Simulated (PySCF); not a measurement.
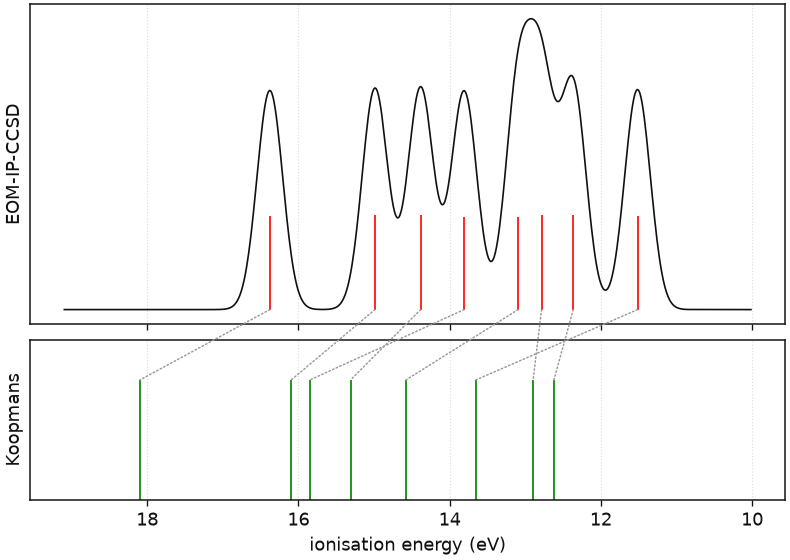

Valence photoelectron lines of C₃H₅NO (lactonitrile), SMILES C[C@H](O)C#N: vertical EOM-IP-CCSD/aug-cc-pVDZ (frozen core, PySCF, at a PBE0-D3(BJ)/def2-SVP geometry (no frequency check); 8 lines, one for each of the 8 highest orbitals, so a line of a deeper orbital can be missing among them) above, Hartree-Fock orbital energies with the sign turned below, non-relativistic; dotted lines join each line to its leading orbital. Stick heights are one-hole weights (summed over degenerate lines), not cross-sections; Gaussian width 0.40 eV.

### Do correlation and relaxation change the order of the lines?

Yes: in order of rising energy the holes are HOMO−2, HOMO, HOMO−1, HOMO−3, HOMO−5, HOMO−4, HOMO−6, HOMO−7.

### What is the first vertical ionisation energy, and how far is Koopmans' value off?

11.52 eV from the HOMO−2; Koopmans gives 13.66 eV, 2.14 eV too high.

Caveats: small basis, so the lines can lie some tenths of an eV too low.

The PySCF run behind this (10 atoms in its input) took 7.5 min of wall time on one thread (processor not recorded).
